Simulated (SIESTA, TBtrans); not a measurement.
## Transport through 1 layer of CaO(001) between Nb(100) leads, first of a series

Aim: the trend of the conductance over a series that starts from 1 layer of CaO(001) between Nb(100) leads. The current runs along the third cell vector; the first and last atoms are layers of the leads.

Method: LDA, numerical atomic orbitals (DZP), PseudoDojo norm-conserving files converted to PSML; Green functions with half-infinite leads, in the first sound run; inputs show where later runs differ, in SIESTA 5.4.2 and TBtrans 5.4.2.

## Step 1: Starting point

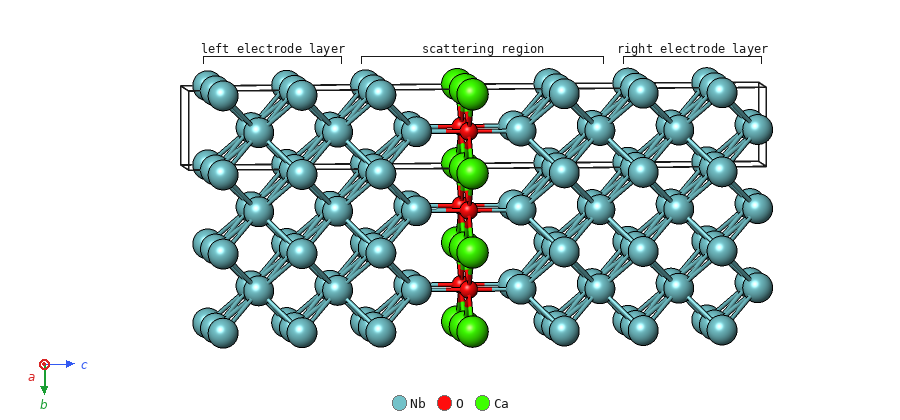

The starting structure, seen from the side, with the c axis across the page (niobium teal, oxygen red, calcium green). 2×3×1 cells are drawn. Some periodic images of atoms are drawn too.

The cell holds 15 atoms: 13 Nb, 1 O and 1 Ca. Its edges and angles: a = 3.320 Å, b = 3.320 Å, c = 24.320 Å, α = 90.0°, β = 90.0°, γ = 90.0°. Regions: left electrode layer, 4 atoms (4 Nb); scattering region, 7 atoms (5 Nb, 1 O and 1 Ca); right electrode layer, 4 atoms (4 Nb). The structure's axis is c.

Structure file:

```xyz
15
Lattice="3.3200 0.0000 0.0000 0.0000 3.3200 0.0000 0.0000 0.0000 24.3200" Properties=species:S:1:pos:R:3 pbc="T T T"
Nb    0.0000    0.0000    0.8300
Nb    1.6600    1.6600    2.4900
Nb    0.0000    0.0000    4.1500
Nb    1.6600    1.6600    5.8100
Nb    0.0000    0.0000    7.4700
Nb    1.6600    1.6600    9.1300
O     1.6600    1.6600   11.3300
Ca    0.0000    0.0000   11.3300
Nb    1.6600    1.6600   13.5300
Nb    0.0000    0.0000   15.1900
Nb    1.6600    1.6600   16.8500
Nb    0.0000    0.0000   18.5100
Nb    1.6600    1.6600   20.1700
Nb    0.0000    0.0000   21.8300
Nb    1.6600    1.6600   23.4900
```

## Step 2: The electrode

The half-infinite leads enter through self-energies, which come from the Hamiltonian of one bulk principal layer. This run also gives the lead's Fermi level, to which the junction is matched.

File ELEC.fdf:

```
SystemLabel ELEC
NumberOfAtoms 4
NumberOfSpecies 3
%block ChemicalSpeciesLabel
  1 41 Nb
  2 8 O
  3 20 Ca
%endblock ChemicalSpeciesLabel
LatticeConstant 1.0 Ang
%block LatticeVectors
  3.320000 0.000000 0.000000
  0.000000 3.320000 0.000000
  0.000000 0.000000 6.640000
%endblock LatticeVectors
AtomicCoordinatesFormat Ang
%block AtomicCoordinatesAndAtomicSpecies
  0.000000 0.000000 0.830000 1
  1.660000 1.660000 2.490000 1
  0.000000 0.000000 4.150000 1
  1.660000 1.660000 5.810000 1
%endblock AtomicCoordinatesAndAtomicSpecies
XC.Functional LDA
XC.Authors PW92
PAO.BasisSize DZP
PAO.EnergyShift 0.01 Ry
PAO.SplitNorm 0.15
Mesh.Cutoff 300 Ry
ElectronicTemperature 300 K
Spin non-polarized
MaxSCFIterations 200
SCF.MustConverge true
SCF.DM.Tolerance 0.0001
SCF.H.Tolerance 0.001 eV
SCF.Mixer.Method Pulay
SCF.Mixer.Weight 0.05
SCF.Mixer.History 10
WriteMullikenPop 1
%block kgrid.MonkhorstPack
  8 0 0 0.0
  0 8 0 0.0
  0 0 14 0.0
%endblock kgrid.MonkhorstPack
Diag.ParallelOverK true
TS.HS.Save true
TS.DE.Save true
```

Command:

```console
> OMP_NUM_THREADS=1 mpirun -n 4 siesta ELEC.fdf > s0.lead.out
```

The program printed:

```text
[set-up: chosen lines alone; mixer, timer, moment and ruler lines and repeats of a warning are left out throughout]
                           *  WELCOME TO SIESTA  *
reinit: Reading from file ELEC.fdf
reinit: System Label: ELEC
Semicore shell(s) with  8 electrons included in the valence for Nb
Semicore shell(s) with  8 electrons included in the valence for Ca
%block PAO.Basis                 # Define Basis set
# WARNING: This information might be incomplete!
Nb                    5                    # Species label, number of l-shells
 n=4   0   1                         # n, l, Nzeta
   3.051
   1.000
 n=5   0   2                         # n, l, Nzeta
   7.874      5.931
   1.000      1.000
 n=4   1   1                         # n, l, Nzeta
   3.504
   1.000
 n=5   1   1                         # n, l, Nzeta
   7.874
   1.000
 n=4   2   2                         # n, l, Nzeta
   6.130      4.252
   1.000      1.000
O                     2                    # Species label, number of l-shells
 n=2   0   2                         # n, l, Nzeta
   3.554      2.318
   1.000      1.000
 n=2   1   2 P   1                   # n, l, Nzeta, Polarization, NzetaPol
   4.291      2.782
   1.000      1.000
Ca                    4                    # Species label, number of l-shells
 n=3   0   1                         # n, l, Nzeta
   3.202
   1.000
 n=4   0   2                         # n, l, Nzeta
   8.345      6.342
   1.000      1.000
 n=3   1   1                         # n, l, Nzeta
   3.640
   1.000
 n=4   1   1                         # n, l, Nzeta
   8.345
   1.000
%endblock PAO.Basis
siesta: System type = bulk
initatomlists: Number of atoms, orbitals, and projectors:      4    76    72
redata: Spin configuration                          = none
redata: Mesh Cutoff                                 =   300.0000 Ry
redata: Max. number of SCF Iter                     =      200
Total number of electrons:    52.000000
siesta: k-grid: Number of k-points = 488
Attempting to read DM from file... Failed...
InitMesh: MESH = 36 x 36 x 72 = 93312
InitMesh: Mesh cutoff (required, used) =   300.000   324.961 Ry
[...]
iscf     Eharris(eV)        E_KS(eV)     FreeEng(eV)     dDmax    Ef(eV) dHmax(eV)
   scf:    1    -6760.669433    -6779.302276    -6779.314323  0.535441 -3.371338  5.720705
   scf:    2    -6780.486143    -6779.899354    -6779.911112  0.037806 -3.455091  5.249262
   scf:    3    -6784.935114    -6783.111168    -6783.122526  0.337731 -4.375462  0.113439
   scf:    4    -6783.111331    -6783.112508    -6783.124146  0.012172 -4.338480  0.109777
   scf:    5    -6783.114507    -6783.113694    -6783.125236  0.005836 -4.382957  0.005076
   scf:    6    -6783.113676    -6783.113686    -6783.125235  0.000472 -4.379377  0.006323
   scf:    7    -6783.113698    -6783.113692    -6783.125238  0.000157 -4.380211  0.003223
mix: Pulay -- inversion failed, > SVD [rank/size] 3 / 6
   scf:    8    -6783.113694    -6783.113693    -6783.125239  0.000037 -4.380434  0.002493
   scf:    9    -6783.113694    -6783.113694    -6783.125239  0.000022 -4.380551  0.002060
   scf:   10    -6783.113695    -6783.113694    -6783.125239  0.000018 -4.380648  0.001700
   scf:   11    -6783.113695    -6783.113694    -6783.125239  0.000015 -4.380729  0.001402
   scf:   12    -6783.113697    -6783.113696    -6783.125239  0.000068 -4.381072  0.000107
SCF Convergence by DM+H criterion
max |DM_out - DM_in|         :     0.0000676153
max |H_out - H_in|      (eV) :     0.0001071982
SCF cycle converged after 12 iterations
[...]
siesta: E_KS(eV) =            -6783.1137
[...]
Max    0.000000    constrained
[...]
siesta: Final energy (eV):
siesta:  Band Struct. =   -1423.265284
siesta:       Kinetic =    1964.680166
siesta:       Hartree =     815.737362
siesta:         Edftu =       0.000000
siesta:       Eso     =       0.000000
siesta:    Ext. field =       0.000000
siesta:         Exch. =   -1282.372208
siesta:         Corr. =    -132.030793
siesta:     Bulk bias =       0.000000
siesta:   Exch.-corr. =   -1414.403000
siesta:  Ion-electron =   -3946.052550
siesta:       Ion-ion =   -4203.075674
siesta:       Ekinion =       0.000000
siesta: D3 dispersion =       0.000000
siesta:         Total =   -6783.113696
siesta:         Fermi =      -4.381072
[...]
WARNING: BASIS_ENTHALPY and BASIS_HARRIS_ENTHALPY files are deprecated. They will be removed in future releases.
[...]
Mulliken Atomic Populations:
Atom #   charge [q] valence [e]  Species
     1    -0.000000   13.000000  Nb
     2    -0.000000   13.000000  Nb
     3     0.000000   13.000000  Nb
     4     0.000000   13.000000  Nb
--------------------
 Total    -0.000000
[...]
Job completed
Job completed
```

Elapsed: 15 s, on 4 MPI ranks of Arm Neoverse V2, shared host; peak memory 0.78 GiB.

Numbers from this step:

```yaml
free_energy: -6783.1252 eV
fermi_energy: -4.381 eV
orbitals: 76
largest_coupling_past_the_next_principal_layer: 0 eV
```

SIESTA lists orbital radii in bohr. The longest on the lead's atoms, 7.87 bohr, is 4.17 Å, so two such orbitals overlap up to 8.33 Å; the nearest atoms of layers two apart are 8.63 Å apart. The projectors of the pseudopotentials let the Hamiltonian reach a little farther than the overlap.

A principal layer may touch only the next one. The stored Hamiltonian has no element past the next layer.

## Step 3: Self-consistent junction, 0 V, 15 atoms, case layers 1

This step: LDA, numerical atomic orbitals (DZP), PseudoDojo norm-conserving files converted to PSML; periodic run of the junction (SIESTA 5.4.2).

The junction runs as a periodic cell, and its Hamiltonian is saved for the transmission.

File DEV.fdf:

```
SystemLabel DEV
NumberOfAtoms 15
NumberOfSpecies 3
%block ChemicalSpeciesLabel
  1 41 Nb
  2 8 O
  3 20 Ca
%endblock ChemicalSpeciesLabel
LatticeConstant 1.0 Ang
%block LatticeVectors
  3.320000 0.000000 0.000000
  0.000000 3.320000 0.000000
  0.000000 0.000000 24.320000
%endblock LatticeVectors
AtomicCoordinatesFormat Ang
%block AtomicCoordinatesAndAtomicSpecies
  0.000000 0.000000 0.830000 1
  1.660000 1.660000 2.490000 1
  0.000000 0.000000 4.150000 1
  1.660000 1.660000 5.810000 1
  0.000000 0.000000 7.470000 1
  1.660000 1.660000 9.130000 1
  1.660000 1.660000 11.330000 2
  0.000000 0.000000 11.330000 3
  1.660000 1.660000 13.530000 1
  0.000000 0.000000 15.190000 1
  1.660000 1.660000 16.850000 1
  0.000000 0.000000 18.510000 1
  1.660000 1.660000 20.170000 1
  0.000000 0.000000 21.830000 1
  1.660000 1.660000 23.490000 1
%endblock AtomicCoordinatesAndAtomicSpecies
XC.Functional LDA
XC.Authors PW92
PAO.BasisSize DZP
PAO.EnergyShift 0.01 Ry
PAO.SplitNorm 0.15
Mesh.Cutoff 300 Ry
ElectronicTemperature 300 K
Spin non-polarized
MaxSCFIterations 200
SCF.MustConverge true
SCF.DM.Tolerance 0.0001
SCF.H.Tolerance 0.001 eV
SCF.Mixer.Method Pulay
SCF.Mixer.Weight 0.05
SCF.Mixer.History 10
WriteMullikenPop 1
%block kgrid.MonkhorstPack
  8 0 0 0.0
  0 8 0 0.0
  0 0 2 0.0
%endblock kgrid.MonkhorstPack
%block TS.Elecs
  Left
  Right
%endblock TS.Elecs
%block TS.Elec.Left
  HS ELEC.TSHS
  DM-init bulk
  chemical-potential Left
  semi-inf-direction -A3
  electrode-position 1
  bulk true
  Eta 0.0001 eV
  Out-of-core true
  tbt.Out-of-core false
%endblock TS.Elec.Left
%block TS.Elec.Right
  HS ELEC.TSHS
  DM-init bulk
  chemical-potential Right
  semi-inf-direction +A3
  electrode-position end -1
  bulk true
  Eta 0.0001 eV
  Out-of-core true
  tbt.Out-of-core false
%endblock TS.Elec.Right
%block TS.ChemPots
  Left
  Right
%endblock TS.ChemPots
%block TS.ChemPot.Left
  mu V/2
  contour.eq
    begin
      C-Left
      T-Left
    end
%endblock TS.ChemPot.Left
%block TS.Contour.C-Left
  part circle
  from -80.0 eV + V/2 to -10 kT + V/2
  points 40
  method g-legendre
%endblock TS.Contour.C-Left
%block TS.Contour.T-Left
  part tail
  from prev to inf
  points 10
  method g-fermi
%endblock TS.Contour.T-Left
%block TS.ChemPot.Right
  mu -V/2
  contour.eq
    begin
      C-Right
      T-Right
    end
%endblock TS.ChemPot.Right
%block TS.Contour.C-Right
  part circle
  from -80.0 eV - V/2 to -10 kT - V/2
  points 40
  method g-legendre
%endblock TS.Contour.C-Right
%block TS.Contour.T-Right
  part tail
  from prev to inf
  points 10
  method g-fermi
%endblock TS.Contour.T-Right
TS.Elecs.Neglect.Principal true
TS.Contours.Eq.Pole 2.5 eV
%block TS.Contours.nEq
  neq
%endblock TS.Contours.nEq
%block TS.Contour.nEq.neq
  part line
  from -|V|/2 - 5 kT to |V|/2 + 5 kT
  delta 0.02 eV
  method mid-rule
%endblock TS.Contour.nEq.neq
Diag.ParallelOverK true
SaveElectrostaticPotential true
DM.UseSaveDM true
SolutionMethod diagon
TS.HS.Save true
```

Command:

```console
> OMP_NUM_THREADS=1 mpirun -n 4 siesta DEV.fdf > s0.scf0.out
```

The program printed:

```text
[set-up: chosen lines alone; mixer, timer, moment and ruler lines and repeats of a warning are left out throughout]
                           *  WELCOME TO SIESTA  *
reinit: Reading from file DEV.fdf
reinit: System Label: DEV
Semicore shell(s) with  8 electrons included in the valence for Nb
Semicore shell(s) with  8 electrons included in the valence for Ca
# WARNING: This information might be incomplete!
siesta: System type = bulk
initatomlists: Number of atoms, orbitals, and projectors:     15   269   265
redata: Spin configuration                          = none
redata: Mesh Cutoff                                 =   300.0000 Ry
redata: Max. number of SCF Iter                     =      200
Total number of electrons:   185.000000
siesta: k-grid: Number of k-points = 77
Attempting to read DM from file... Failed...
InitMesh: MESH = 36 x 36 x 256 = 331776
InitMesh: Mesh cutoff (required, used) =   300.000   306.235 Ry
[...]
iscf     Eharris(eV)        E_KS(eV)     FreeEng(eV)     dDmax    Ef(eV) dHmax(eV)
   scf:    1   -23391.202348   -23508.891967   -23508.919595  1.535340 -3.277021 34.127817
   scf:    2   -20141.735564   -22491.034235   -22491.069480  1.412154 -3.176875215.067558
   scf:    3   -23558.692148   -23531.377026   -23531.415589  1.143167 -3.356028 14.270297
   scf:    4   -23533.347383   -23532.675264   -23532.713577  0.042816 -3.399846 14.103970
   scf:    5   -23522.879664   -23533.143086   -23533.193532  0.207689 -3.954220 20.935510
   scf:    6   -23538.499306   -23543.087032   -23543.133917  0.154325 -3.943875  6.322649
   scf:    7   -23515.652094   -23533.067004   -23533.108223  0.127334 -3.940730 22.466137
   scf:    8   -23534.500569   -23533.923697   -23533.965678  0.062772 -4.073538 22.154669
   scf:    9   -23542.756311   -23539.402190   -23539.448673  0.101580 -4.219106 15.744402
   scf:   10   -23529.779558   -23542.973586   -23543.020382  0.142958 -4.308010 10.178899
   scf:   11   -23544.497514   -23543.789305   -23543.836007  0.009711 -4.317276  8.579802
   scf:   12   -23542.365435   -23545.224865   -23545.274297  0.064940 -4.304745  4.462955
   scf:   13   -23545.413339   -23545.703889   -23545.753023  0.026781 -4.305981  1.113205
   scf:   14   -23545.627088   -23545.669087   -23545.718155  0.003014 -4.306805  1.628869
   scf:   15   -23545.720385   -23545.733833   -23545.783278  0.008170 -4.309063  0.262559
   scf:   16   -23545.734956   -23545.734693   -23545.784204  0.005056 -4.311395  0.095609
   scf:   17   -23545.734798   -23545.734790   -23545.784278  0.000514 -4.311778  0.029958
   scf:   18   -23545.734817   -23545.734833   -23545.784350  0.001631 -4.312225  0.034503
   scf:   19   -23545.734833   -23545.734848   -23545.784383  0.000328 -4.312108  0.012275
   scf:   20   -23545.734826   -23545.734849   -23545.784374  0.000656 -4.312902  0.038181
   scf:   21   -23545.734855   -23545.734856   -23545.784401  0.001170 -4.313603  0.020995
   scf:   22   -23545.734853   -23545.734857   -23545.784409  0.000148 -4.313729  0.005406
   scf:   23   -23545.734849   -23545.734853   -23545.784411  0.000171 -4.313859  0.004447
   scf:   24   -23545.734843   -23545.734848   -23545.784412  0.000157 -4.313990  0.002624
   scf:   25   -23545.734839   -23545.734844   -23545.784413  0.000115 -4.314065  0.001660
   scf:   26   -23545.734835   -23545.734839   -23545.784413  0.000141 -4.314137  0.000982
   scf:   27   -23545.734839   -23545.734839   -23545.784413  0.000049 -4.314216  0.000984
SCF Convergence by DM+H criterion
max |DM_out - DM_in|         :     0.0000486452
max |H_out - H_in|      (eV) :     0.0009844378
SCF cycle converged after 27 iterations
[...]
siesta: E_KS(eV) =           -23545.7348
[...]
Max    1.619791    constrained
[...]
siesta: Final energy (eV):
siesta:  Band Struct. =   -4994.128969
siesta:       Kinetic =    7048.350969
siesta:       Hartree =    3304.419678
siesta:         Edftu =       0.000000
siesta:       Eso     =       0.000000
siesta:    Ext. field =       0.000000
siesta:         Exch. =   -4446.754159
siesta:         Corr. =    -460.363764
siesta:     Bulk bias =       0.000000
siesta:   Exch.-corr. =   -4907.117922
siesta:  Ion-electron =  -14847.332365
siesta:       Ion-ion =  -14144.055199
siesta:       Ekinion =       0.000000
siesta: D3 dispersion =       0.000000
siesta:         Total =  -23545.734839
siesta:         Fermi =      -4.314216
siesta: Atomic forces (eV/Ang):
siesta:      1    0.000000    0.000000   -0.027034
siesta:      2   -0.000000    0.000000    0.107255
siesta:      3   -0.000000    0.000000   -0.261088
siesta:      4    0.000000    0.000000    0.322494
siesta:      5    0.000000   -0.000000    0.674195
siesta:      6   -0.000000    0.000000   -1.619791
siesta:      7    0.000000    0.000000    0.020640
siesta:      8    0.000000    0.000000   -0.000527
siesta:      9    0.000000    0.000000    1.606245
siesta:     10   -0.000000   -0.000000   -0.670599
siesta:     11    0.000000    0.000000   -0.316525
siesta:     12    0.000000   -0.000000    0.255045
siesta:     13   -0.000000   -0.000000   -0.099388
siesta:     14    0.000000    0.000000    0.020779
siesta:     15   -0.000000    0.000000    0.004719
siesta: ----------------------------------------
siesta:    Tot    0.000000    0.000000    0.016421
[...]
WARNING: BASIS_ENTHALPY and BASIS_HARRIS_ENTHALPY files are deprecated. They will be removed in future releases.
[...]
Mulliken Atomic Populations:
Atom #   charge [q] valence [e]  Species
     1    -0.000038   13.000038  Nb
     2     0.008578   12.991422  Nb
     3    -0.017338   13.017338  Nb
     4    -0.001255   13.001255  Nb
     5     0.005349   12.994651  Nb
     6    -0.217680   13.217680  Nb
     7    -0.770866    6.770866  O
     8     1.214513    8.785487  Ca
     9    -0.217527   13.217527  Nb
    10     0.005488   12.994512  Nb
    11    -0.001315   13.001315  Nb
    12    -0.017355   13.017355  Nb
    13     0.008596   12.991404  Nb
    14    -0.000045   13.000045  Nb
    15     0.000895   12.999105  Nb
--------------------
 Total     0.000000
[...]
Job completed
Job completed
```

The job ended after 67 s (4 MPI ranks; peak memory 1.1 GiB).

This step gave:

- free energy: -23545.7844 eV
- Fermi energy: -4.314 eV
- orbitals: 269
- lead step: -0.001854 eV

The potential energy less E_F, planar mean oscillates, so the rows of the table below give means over windows of 1.71 Å about each position, cut where the curve ends. Its maxima inside the range that stand out by 2 % of the span (Å: eV): 1.6: -5.87, 3.3: -5.80, 4.9: -5.93, 6.7: -5.86, 8.3: -5.94, 10.3: -2.38, 12.4: -2.38, 14.3: -5.92, 16.1: -5.91, 17.7: -5.87, 19.4: -5.86, 21.0: -5.79, 22.7: -5.87. Its minima: 0.9: -23.9, 2.5: -23.9, 4.2: -23.9, 5.8: -24.0, 7.5: -23.8, 9.1: -24.1, 11.3: -23.4, 13.5: -24.0, 15.2: -23.9, 16.8: -23.9, 18.5: -23.9, 20.1: -23.8, 21.9: -23.9, 23.5: -23.8.

Electrostatic, planar mean. Potential energy less E_F, planar mean against z; means over each step:

```csv
z (Å),"potential energy less E_F, planar mean (eV)"
0.85,-13.7
2.56,-13.7
4.28,-13.8
5.98,-13.8
7.70,-13.8
9.41,-12.9
11.12,-12.6
12.82,-9.96
14.54,-14.2
16.25,-14.2
17.96,-14.1
19.66,-14.0
21.38,-13.9
23.09,-13.9
```

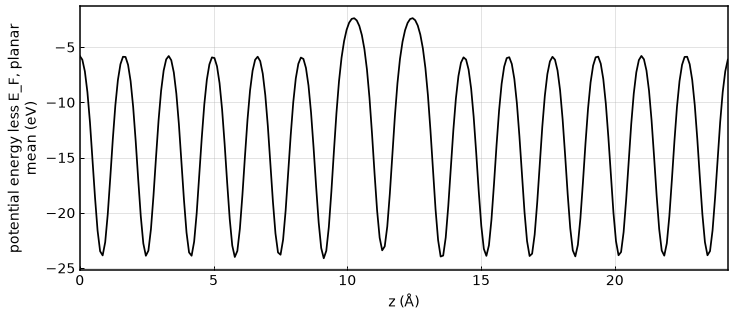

Potential energy less E_F, planar mean against z.

This run is periodic; the leads' self-energies come in only at the next step. Counted from each run's Fermi level, the end layer's on-site energies lie 0.0019 eV from those of the bulk electrode, a small step on average. The largest force on an atom between the electrode layers is 1.6 eV/Å, so this geometry lies well off its minimum at this level.

[end of part 1 of 4]

[Logs are printed without paths, hosts, clocks, repeated set-up lines and the standing remarks that a program may print on its own settings, such as how far it seeks lower states.]

[Hosts, paths, dates, database ids (printed as entryN), source tags and the programs' standing remarks are cut or masked in the printed files.]

[The hand estimate by Mott's formula is printed only where it lies within 25 % of the full integral.]
